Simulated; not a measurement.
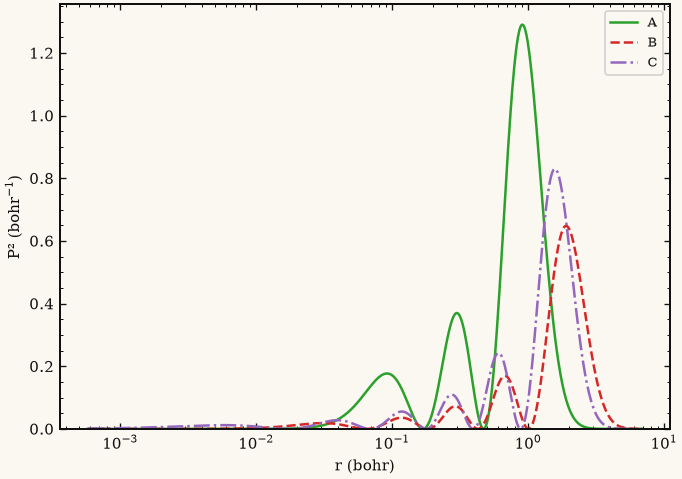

System: the Fr²⁺ ion, configuration [Xe] 4f14 5d10 6s2 6p5 (high spin). The calculation used the in-house radial solver at this level: scalar-relativistic Kohn-Sham, B86b exchange with PBE correlation, spin-polarised, spherical densities, finite nucleus.

```
Z 87
configuration [Hg] 6p5
relativity scalar-relativistic
functional b86_mgc,pbe
spin polarised
nucleus finite rms 5.6951 fm
c 137.035999084
```

Launched within a batch that task.json describes:
```bash
python run_ks.py task.json out
```

The plot shows the radial probability densities P² of 6p up, 6s up and 5d up.

**Which curve belongs to which orbital?**

A is 5d up; B is 6p up; C is 6s up. 5d up: outer maximum at 0.907 bohr, ⟨r⟩ = 1.03 bohr, 2 nodes, eigenvalue −73.8 eV; 6s up: outer maximum at 1.57 bohr, ⟨r⟩ = 1.74 bohr, 5 nodes, eigenvalue −44.1 eV; 6p up: outer maximum at 1.90 bohr, ⟨r⟩ = 2.14 bohr, 4 nodes, eigenvalue −27.2 eV.

Time and hardware: the run behind this took 0.32 s of wall time on one thread of Intel Xeon Platinum 8488C. The host was shared with other jobs, which can slow a run.
